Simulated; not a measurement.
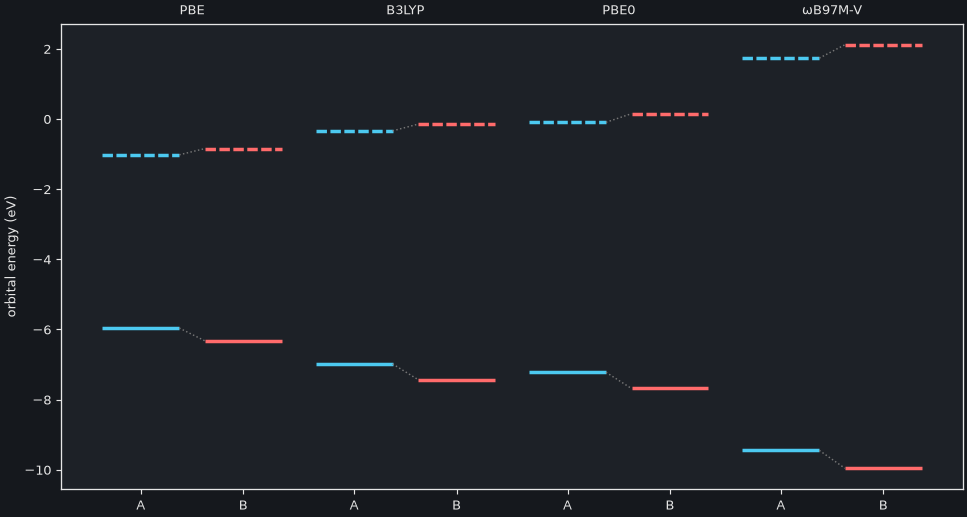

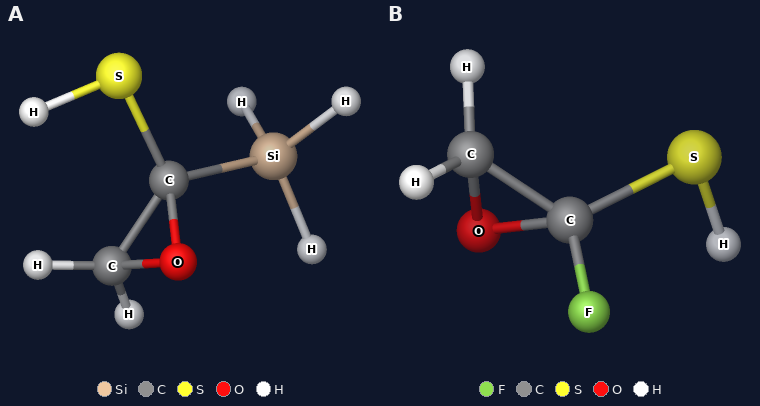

One change: A, C₂H₆OSSi (SMILES [SiH3][C@@]1(S)CO1), becomes B, C₂H₃FOS (SMILES F[C@]1(S)CO1). SiH₃ on C is replaced by F. HOMO (solid) and LUMO (dashed) computed in def2-TZVPP at PBE0-D4/def2-TZVP geometries, both minima by their frequencies, gas phase. Empty levels above zero depend strongly on the basis.

**What does the change do to HOMO and LUMO?**

PBE: the HOMO falls by 0.37 eV, the LUMO rises by 0.18 eV, and the separation goes from 4.94 to 5.48 eV. B3LYP: the HOMO falls by 0.45 eV, the LUMO rises by 0.19 eV, and the separation goes from 6.64 to 7.28 eV. PBE0: the HOMO falls by 0.46 eV, the LUMO rises by 0.25 eV, and the separation goes from 7.13 to 7.84 eV. ωB97M-V: the HOMO falls by 0.51 eV, the LUMO rises by 0.38 eV, and the separation goes from 11.18 to 12.07 eV.

**Do the functionals agree on the effect?**

They agree on the direction for both levels; the HOMO shift lies between −0.51 and −0.37 eV and the LUMO shift between 0.18 and 0.38 eV, while the separations themselves differ by up to 6.6 eV between functionals.
